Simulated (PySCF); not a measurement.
Run report: CH$_{6}$BN$_{3}$, spin–spin coupling calculation

- system: CH$_{6}$BN$_{3}$, SMILES C=NB(N)N
- method: PBE0/cc-pVTZ indirect spin-spin coupling, non-relativistic, gas phase (PySCF 2.14.0)

The geometry comes from this level: GFN2-xTB. Figures and captions count atoms from 1; the log counts them from 0 in places.

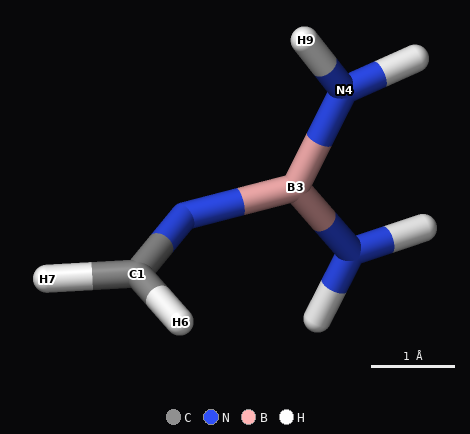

The structure (stick view, seen at a tilt; atoms are numbered from 1 in the order of the input). Bond lengths as drawn: B–N 1.41 to 1.43 Å, C–H 1.09 to 1.10 Å, C–N 1.24 Å and H–N 1.00 Å.

Summary:

- outcome: converged
- total energy: −230.717830 hartree
- HOMO: −6.40 eV
- LUMO: −0.14 eV
- dipole moment: 1.03 D
- hardware: 1 CPU thread, shared host
- wall time: 25 s
- peak memory: 0.85 GiB

Notes:

Settings chosen away from the usual ones: PBE0/cc-pVTZ.

Input:
```
{"job": {"kind": "j", "xc": "PBE0", "basis": "cc-pVTZ"}, "charge": 0, "multiplicity": 1}
C      1.915702    -0.745050    -0.162151
N      0.754435    -0.541276    -0.548132
B     -0.424237     0.112392    -0.067837
N     -1.387890    -0.627982     0.651152
N     -0.656362     1.462799    -0.408556
H      2.331324    -0.400788     0.796116
H      2.606616    -1.304799    -0.793422
H     -2.302588    -0.271588     0.857547
H     -1.278688    -1.601554     0.863033
H     -0.018182     2.000190    -0.964138
H     -1.534705     1.920326    -0.249575
```

The first line tells a small driver script what to run in PySCF; the rest is the geometry in Å.

Launched with:
```bash
OMP_NUM_THREADS=1 python <driver script> task.json out
```

Output:
```
coarse grid: 9080 points
cycle   1  E = -230.6329265880  dE =  6.247e-01  |g| = 6.182e-01  |ddm| = 6.728e+00
cycle   2  E = -230.5264187341  dE =  1.065e-01  |g| = 9.382e-01  |ddm| = 2.122e+00
cycle   3  E = -230.7176947072  dE = -1.913e-01  |g| = 1.428e-01  |ddm| = 1.301e+00
cycle   4  E = -230.7216777489  dE = -3.983e-03  |g| = 4.495e-02  |ddm| = 2.131e-01
cycle   5  E = -230.7220501471  dE = -3.724e-04  |g| = 1.209e-02  |ddm| = 6.170e-02
cycle   6  E = -230.7220847730  dE = -3.463e-05  |g| = 1.696e-03  |ddm| = 2.055e-02
cycle   7  E = -230.7220853376  dE = -5.646e-07  |g| = 5.299e-04  |ddm| = 2.860e-03
final grid: 87624 points
cycle   8  E = -230.7178145348  dE = -5.477e-05  |g| = 8.876e-03  |ddm| = 7.866e-02
cycle   9  E = -230.7178076478  dE =  6.887e-06  |g| = 1.067e-02  |ddm| = 2.807e-02
cycle  10  E = -230.7178298644  dE = -2.222e-05  |g| = 1.150e-03  |ddm| = 1.491e-02
cycle  11  E = -230.7178301292  dE = -2.648e-07  |g| = 4.145e-04  |ddm| = 1.850e-03
cycle  12  E = -230.7178301613  dE = -3.211e-08  |g| = 1.494e-04  |ddm| = 5.808e-04
cycle  13  E = -230.7178301662  dE = -4.823e-09  |g| = 2.160e-05  |ddm| = 2.310e-04
cycle  14  E = -230.7178301663  dE = -9.254e-11  |g| = 5.923e-06  |ddm| = 3.583e-05
```

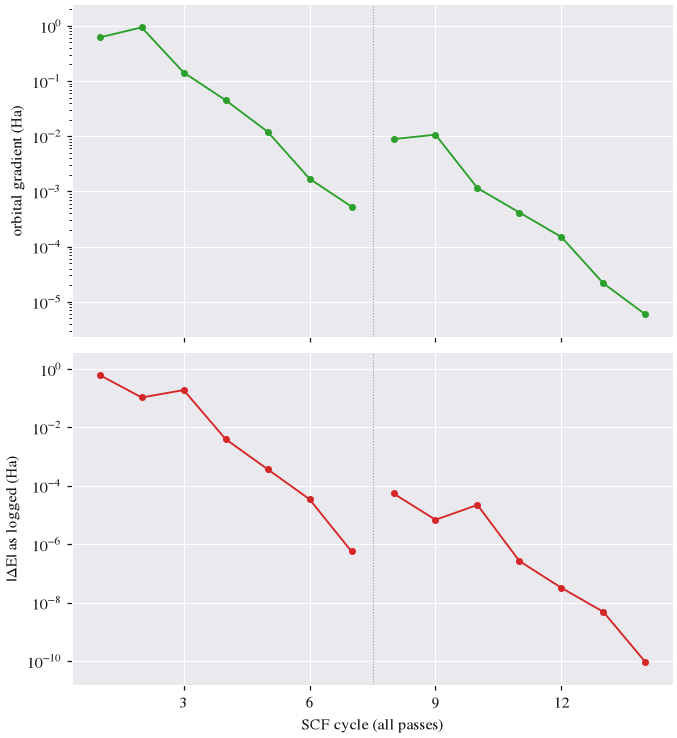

Convergence of the self-consistent field: orbital gradient and size of the energy change against the SCF cycle. The dotted line marks the change from a coarse to the final integration grid. The first 7 cycles use a coarse grid, the final grid takes over at cycle 8, and the field converges after 14 cycles in all.

```
converged SCF energy = -230.7178301663

Indirect spin-spin couplings (Hz)
  i      j    bonds     total        FC       PSO       DSO        SD
  0 C    1 N    1    -22.427   -27.996     7.579    -0.048    -1.961
  0 C    2 B    2      4.413     4.655    -0.121    -0.132     0.012
  0 C    3 N    3     -0.581    -0.528    -0.090     0.027     0.009
  0 C    4 N    3     -0.578    -0.524    -0.089     0.027     0.008
  0 C    5 H    1    140.463   139.940    -0.153     0.676         -
  0 C    6 H    1    154.971   154.396    -0.072     0.648         -
  0 C    8 H    4     -0.161    -0.184     0.159    -0.136         -
  0 C    9 H    4     -0.161    -0.186     0.156    -0.132         -
  1 N    2 B    1    -28.822   -30.344     1.720    -0.137    -0.061
  1 N    3 N    2      1.379     1.254     0.048     0.001     0.076
  1 N    4 N    2      1.375     1.246     0.052     0.001     0.076
  1 N    5 H    2      3.805     2.627     1.257     0.275    -0.353
  1 N    6 H    2     -6.486    -7.698     1.363     0.242    -0.394
  1 N    7 H    3     -2.471    -2.504    -0.154     0.222    -0.035
  1 N    8 H    3     -0.815    -0.847    -0.030    -0.020     0.082
  1 N    9 H    3     -0.824    -0.854    -0.033    -0.021     0.083
  1 N   10 H    3     -2.474    -2.506    -0.156     0.223    -0.035
  2 B    3 N    1    -39.885   -41.467     1.825    -0.117    -0.126
  2 B    4 N    1    -39.867   -41.449     1.826    -0.117    -0.126
  2 B    5 H    3      3.791     3.825     0.101    -0.114    -0.021
  2 B    6 H    3      9.890     9.946     0.538    -0.651     0.058
  2 B    7 H    2      2.240     3.113    -0.044    -0.734    -0.095
  2 B    8 H    2      1.818     2.669    -0.031    -0.729    -0.091
  2 B    9 H    2      1.811     2.663    -0.033    -0.728    -0.091
  2 B   10 H    2      2.261     3.135    -0.042    -0.736    -0.095
  3 N    4 N    2      1.754     1.702    -0.074    -0.004     0.130
  3 N    5 H    4      0.624     0.612    -0.057     0.053     0.016
  3 N    6 H    4      0.584     0.577    -0.124     0.129     0.002
  3 N    7 H    1    -68.859   -64.997    -3.247    -0.270    -0.346
  3 N    8 H    1    -71.328   -67.653    -3.075    -0.268    -0.332
  3 N    9 H    3     -3.692    -3.771    -0.162     0.252    -0.011
  3 N   10 H    3     -0.879    -1.024     0.058     0.030     0.057
  4 N    5 H    4      0.627     0.616    -0.057     0.052     0.016
  4 N    6 H    4      0.590     0.583    -0.124     0.129     0.002
  4 N    7 H    3     -0.883    -1.028     0.059     0.029     0.057
  4 N    8 H    3     -3.696    -3.774    -0.162     0.252    -0.011
  4 N    9 H    1    -71.302   -67.626    -3.075    -0.268    -0.332
  4 N   10 H    1    -68.869   -65.007    -3.246    -0.270    -0.346
  5 H    6 H    2     20.093    20.456     2.927    -3.290         -
  5 H    7 H    5     -0.520    -0.330     1.131    -1.321         -
  5 H   10 H    5     -0.524    -0.334     1.130    -1.320         -
  6 H    7 H    5     -0.187     0.058     1.384    -1.629         -
  6 H   10 H    5     -0.195     0.051     1.386    -1.631         -
  7 H    8 H    2     -4.613    -5.304     6.225    -5.535         -
  7 H    9 H    4     -0.247     0.146     1.920    -2.312         -
  8 H    9 H    4      2.720     3.112     2.106    -2.498         -
  8 H   10 H    4     -0.247     0.145     1.920    -2.313         -
  9 H   10 H    2     -4.617    -5.308     6.224    -5.534         -
```

Hardware: one thread of Intel Xeon Platinum 8488C. The machine was shared with other jobs.
